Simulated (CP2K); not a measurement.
# C2H2S (ethynethiol): HF/3-21G

Aim: the vertical ionisation energy of C2H2S (ethynethiol) at HF/3-21G, from 2 runs. 

Program for the calculation: CP2K 2026.2.

4 further runs of the same task are left out: 2 that didn't finish, 2 set aside as unsound or not needed.

## 1. The structure to begin with

C2H2S has 5 atoms, charge 0, and is taken as a singlet. As SMILES, `C#CS`. The shape is that of a PBE0-D4/def2-TZVP optimisation.

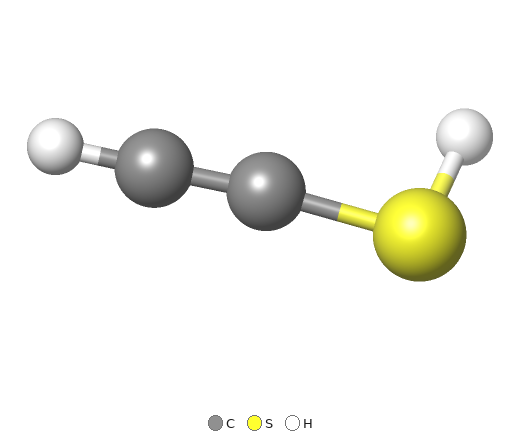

The structure, seen from a chosen angle (carbon grey, sulfur yellow, hydrogen white).

## 2. The energy at HF/3-21G

Input file molecule.xyz:

```xyz
5

C     -1.196800    -0.342000     0.001900
C      0.000700    -0.223700     0.026100
S      1.678900    -0.197600     0.083400
H     -2.256800    -0.433400    -0.021800
H      1.823900     1.123100    -0.131000
```

Input file qs.inp:

```
&GLOBAL
  PROJECT_NAME qs
  RUN_TYPE ENERGY
  PRINT_LEVEL MEDIUM
&END
&FORCE_EVAL
  METHOD QS
  &DFT
    BASIS_SET_FILE_NAME ./3_21g.basis
    POTENTIAL_FILE_NAME POTENTIAL
    &QS
      METHOD GAPW
      EPS_DEFAULT 1.0E-10
    &END
    ! real-space grids
    &MGRID
      CUTOFF 280
      REL_CUTOFF 50
      NGRIDS 4
    &END
    ! isolated system
    &POISSON
      PERIODIC NONE
      POISSON_SOLVER WAVELET
    &END
    &SCF
      SCF_GUESS ATOMIC
      EPS_SCF 1.0E-07
      MAX_SCF 80
      ADDED_MOS 3
      &DIAGONALIZATION
        ALGORITHM STANDARD
      &END
      &MIXING
        METHOD DIRECT_P_MIXING
        ALPHA 0.4
      &END
    &END
    &XC
      &XC_FUNCTIONAL NONE
      &END
      &HF
        FRACTION 1
        &SCREENING
          EPS_SCHWARZ 1.0E-10
        &END
        &MEMORY
          MAX_MEMORY 1050
        &END
      &END
    &END
    ! extra output
    &PRINT
      &MOMENTS
        PERIODIC F
        REFERENCE COM
        MAX_MOMENT 1
      &END
      &MO ON
        ENERGIES T
        OCCUPATION_NUMBERS T
        NDIGITS 6
        &EACH
          QS_SCF 0
        &END
        ADD_LAST NUMERIC
      &END
      &LOWDIN ON
      &END
      &HIRSHFELD OFF
      &END
    &END
  &END
  &SUBSYS
    &CELL
      ABC 14.1 14.1 14.1
      PERIODIC NONE
    &END
    &TOPOLOGY
      COORD_FILE_NAME molecule.xyz
      COORD_FILE_FORMAT XYZ
      &CENTER_COORDINATES
      &END
    &END
    &KIND C
      BASIS_SET 3-21G
      POTENTIAL ALL
      LEBEDEV_GRID 194
      RADIAL_GRID 100
    &END
    &KIND S
      BASIS_SET 3-21G
      POTENTIAL ALL
      LEBEDEV_GRID 194
      RADIAL_GRID 100
    &END
    &KIND H
      BASIS_SET 3-21G
      POTENTIAL ALL
      LEBEDEV_GRID 194
      RADIAL_GRID 100
    &END
  &END
&END
```

On the command line:

```console
$ OMP_NUM_THREADS=1 cp2k.psmp -i qs.inp -o qs.out
```

Output:

```text
CP2K| version string:                                       CP2K version 2026.2
[...]
 GLOBAL| Method name                                                        CP2K
[...]
 GLOBAL| Run type                                                         ENERGY
[...]
 DFT| Spin restricted Kohn-Sham (RKS) calculation                            RKS
 DFT| Multiplicity                                                             1
[...]
 DFT| Charge                                                                   0
[...]
 QS| Method:                                                                GAPW
[...]
 QS| Density cutoff [a.u.]:                                                140.0
[...]
 QS| Relative density cutoff [a.u.]:                                        25.0
[...]
                             - Atoms:                                          5
[...]
                             - Spherical basis functions:                     35
[...]
 Number of electrons:                                                         30
[...]
     1 P_Mix/Diag. 0.40E+00    2.2     0.83334542      -472.7818097111 -4.73E+02
[...]
    20 DIIS/Diag.  0.27E-06    1.4     0.00000007      -471.9457865840 -3.98E-13
  *** SCF run converged in    20 steps ***
[...]
  Overlap energy of the core charge distribution:               0.00006577455477
  Self energy of the core charge distribution:               -232.98993328468120
  Core Hamiltonian energy:                                   -239.93536764223387
  Hartree energy:                                              72.39568892103971
  Exchange-correlation energy:                                  0.00000000000000
  Hartree-Fock Exchange energy:                               -35.95117177170216
[...]
                     Mulliken Population Analysis
 #  Atom  Element  Kind  Atomic population                           Net charge
       1     C        1          6.469513                             -0.469513
       2     C        1          6.437679                             -0.437679
       3     S        2         15.541758                              0.458242
       4     H        3          0.660806                              0.339194
       5     H        3          0.890244                              0.109756
 # Total charge                             30.000000                 -0.000000
[...]
  Dipole moment [Debye]
    X= -0.6670408E+00 Y=  0.1161980E+01 Z= -0.2177703E+00  Total=      1.3574109
 ENERGY| Total FORCE_EVAL ( QS ) energy [hartree]           -471.945786584046857
[...]
```

It took 31 s on 1 thread of Arm Neoverse V1, shared host; peak memory 0.99 GiB.

## 3. The doublet cation

Input file calc.inp:

```
&GLOBAL
  PROJECT calc
  RUN_TYPE ENERGY
  PRINT_LEVEL MEDIUM
&END GLOBAL

&FORCE_EVAL
  METHOD QS
  &DFT
    BASIS_SET_FILE_NAME ./3_21g.basis
    POTENTIAL_FILE_NAME POTENTIAL
    CHARGE 1
    MULTIPLICITY 2
    LSD T
    &QS
      METHOD GAPW
      EPS_DEFAULT 1.0E-10
    &END QS
    &MGRID
      CUTOFF 280
      REL_CUTOFF 50
      NGRIDS 4
    &END MGRID
    &POISSON
      PERIODIC NONE
      POISSON_SOLVER WAVELET
    &END POISSON
    &SCF
      SCF_GUESS ATOMIC
      EPS_SCF 1.0E-06
      MAX_SCF 50
      &OT ON
        MINIMIZER CG
        PRECONDITIONER FULL_ALL
      &END OT
      &OUTER_SCF
        EPS_SCF 1.0E-06
        MAX_SCF 10
      &END OUTER_SCF
    &END SCF
    &XC
      &XC_FUNCTIONAL NONE
      &END XC_FUNCTIONAL
      &HF
        FRACTION 1
        &SCREENING
          EPS_SCHWARZ 1.0E-10
          SCREEN_ON_INITIAL_P F
        &END SCREENING
        &INTERACTION_POTENTIAL
          POTENTIAL_TYPE COULOMB
        &END INTERACTION_POTENTIAL
        &MEMORY
          MAX_MEMORY 1050
        &END MEMORY
      &END HF
    &END XC
    &PRINT
      &MOMENTS
        PERIODIC F
        REFERENCE COM
        MAX_MOMENT 1
      &END MOMENTS
      &MO_CUBES
        NLUMO 5
        NHOMO -1
        WRITE_CUBE F
      &END MO_CUBES
      &LOWDIN ON
      &END LOWDIN
      &HIRSHFELD OFF
      &END HIRSHFELD
    &END PRINT
  &END DFT
  &SUBSYS
    &CELL
      ABC [angstrom] 14.1 14.1 14.1
      PERIODIC NONE
    &END CELL
    &COORD
      C      6.069650     6.363150     7.075700
      C      7.267150     6.481450     7.099900
      S      8.945350     6.507550     7.157200
      H      5.009650     6.271750     7.052000
      H      9.090350     7.828250     6.942800
    &END COORD
    &KIND C
      BASIS_SET 3-21G
      POTENTIAL ALL
      LEBEDEV_GRID 194
      RADIAL_GRID 100
    &END KIND
    &KIND S
      BASIS_SET 3-21G
      POTENTIAL ALL
      LEBEDEV_GRID 194
      RADIAL_GRID 100
    &END KIND
    &KIND H
      BASIS_SET 3-21G
      POTENTIAL ALL
      LEBEDEV_GRID 194
      RADIAL_GRID 100
    &END KIND
  &END SUBSYS
&END FORCE_EVAL
```

On the command line:

```console
$ OMP_NUM_THREADS=1 cp2k.psmp -i calc.inp -o calc.out
```

Output:

```text
CP2K| version string:                                       CP2K version 2026.2
[...]
 GLOBAL| Method name                                                        CP2K
[...]
 GLOBAL| Run type                                                         ENERGY
[...]
 DFT| Spin unrestricted (spin-polarized) Kohn-Sham calculation               UKS
 DFT| Multiplicity                                                             2
[...]
 DFT| Charge                                                                   1
[...]
 QS| Method:                                                                GAPW
[...]
 QS| Density cutoff [a.u.]:                                                140.0
[...]
 QS| Relative density cutoff [a.u.]:                                        25.0
[...]
                             - Atoms:                                          5
[...]
                             - Spherical basis functions:                     35
[...]
 Number of electrons:                                                         15
[...]
     1 OT CG       0.15E+00    2.4     0.21269525      -460.8162004787 -4.61E+02
[...]
    10 OT CG       0.13E+01    1.9     0.00000099      -471.6265928643 -2.65E-09
  *** SCF run converged in    10 steps ***
[...]
  Overlap energy of the core charge distribution:               0.00006577455477
  Self energy of the core charge distribution:               -232.98993328468120
  Core Hamiltonian energy:                                   -240.24684399685827
  Hartree energy:                                              72.77111491258299
  Exchange-correlation energy:                                  0.00000000000000
  Hartree-Fock Exchange energy:                               -35.66098338754703
[...]
                     Mulliken Population Analysis
 #  Atom  Element  Kind  Atomic population (alpha,beta) Net charge  Spin moment
       1     C        1         3.653770     2.563221    -0.216991     1.090549
       2     C        1         2.827713     3.636362    -0.464075    -0.808649
       3     S        2         7.928908     7.057782     1.013309     0.871126
       4     H        3         0.243408     0.305428     0.451165    -0.062020
       5     H        3         0.346201     0.437206     0.216592    -0.091005
 # Total charge and spin       15.000000    14.000000     1.000000     1.000000
[...]
  Dipole moment [Debye]
    X= -0.7562866E+00 Y=  0.1476991E+01 Z= -0.2733631E+00  Total=      1.6817255
[...]
 HOMO - LUMO gap [eV] :   10.334785
 ENERGY| Total FORCE_EVAL ( QS ) energy [hartree]           -471.626592864314659
[...]
```

Wall time 3.4 min (1 thread of Arm Neoverse V1, shared host); peak memory 1.1 GiB.

## 4. What came out

Level: HF/3-21G.

| quantity | value |
| --- | --- |
| singlet C2H2S: total energy | -471.94579 Eh |
| singlet C2H2S: dipole moment | 1.36 D |
| singlet C2H2S: HOMO energy | -9.61 eV |
| singlet C2H2S: LUMO energy | 4.20 eV |
| singlet C2H2S: HOMO–LUMO gap | 13.81 eV |
| doublet cation: total energy | -471.62659 Eh |
| doublet cation: HOMO energy (highest over α and β) | -18.17 eV |
| doublet cation: LUMO energy (lowest over α and β) | -7.84 eV |
| doublet cation: ⟨S²⟩ | 0.907 |
| vertical ionisation energy (to the doublet cation) | 8.686 eV |

In words: Removing an electron at fixed nuclei costs 8.69 eV (200 kcal/mol). −ε(HOMO) before ionisation, 9.61 eV, is 0.92 eV above this ionisation energy. ⟨S²⟩ (doublet cation) is 0.91 where a pure doublet has 0.75: the reference is spin-contaminated.
